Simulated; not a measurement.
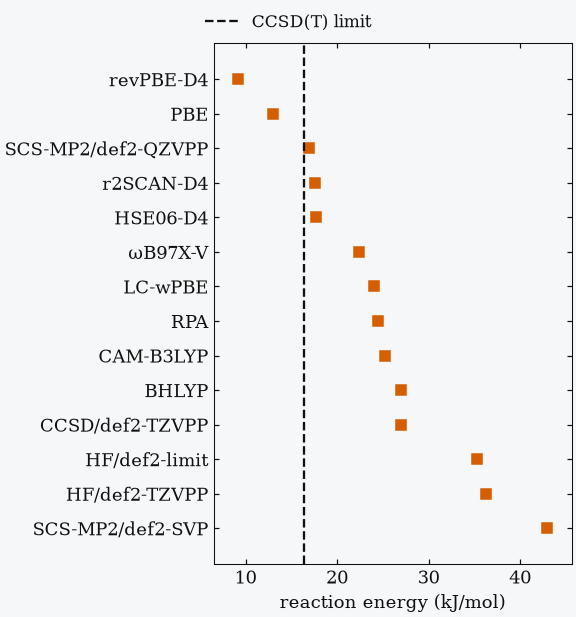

Electronic reaction energy of CH₃FO₂ (OC(O)F) + HCl (Cl) → CH₂ClFO (OC(F)Cl) + H₂O (O) (SMILES in brackets) at several levels (functionals in def2-TZVPP unless a basis is named), isolated molecules at PBE0-D4 triple-zeta geometries, minima by their frequencies, no zero-point or thermal terms. The line is frozen-core CCSD(T) at the basis limit (MP2 extrapolated from triple and quadruple zeta, plus CCSD(T) less MP2 in a smaller set). RPA holds a correlation term that converges slowly with the basis, so part of the distance to the limit is basis error. No dispersion term is added to PBE, LC-wPBE, CAM-B3LYP and BHLYP. The distance of SCS-MP2/def2-QZVPP, CCSD/def2-TZVPP and SCS-MP2/def2-SVP to the limit includes basis error. The limit lies 7.5 kJ/mol from CCSD(T)/def2-TZVPP, so the line itself is uncertain by a part of that.

What do zero-point energy and temperature add?

Answer. Zero-point change 1.9 kJ/mol; at 298.15 K and 1 bar the CCSD(T) limit plus thermal terms gives an enthalpy of reaction of 19.2 and a free energy of 16.8 kJ/mol (harmonic PBE0-D4 modes, ideal gas).

Give the values.

Answer.
| level | kJ/mol | less CCSD(T) limit |
| --- | --- | --- |
| revPBE-D4 | 9.2 | −7.2 |
| PBE | 13.0 | −3.5 |
| SCS-MP2/def2-QZVPP | 16.9 | 0.5 |
| r2SCAN-D4 | 17.5 | 1.1 |
| HSE06-D4 | 17.7 | 1.3 |
| ωB97X-V | 22.4 | 6.0 |
| LC-wPBE | 24.1 | 7.7 |
| RPA | 24.5 | 8.1 |
| CAM-B3LYP | 25.2 | 8.8 |
| BHLYP | 27.0 | 10.5 |
| CCSD/def2-TZVPP | 27.0 | 10.6 |
| HF/def2-limit | 35.3 | 18.9 |
| HF/def2-TZVPP | 36.3 | 19.9 |
| SCS-MP2/def2-SVP | 43.0 | 26.5 |
| CCSD(T) limit | 16.4 | 0.0 |
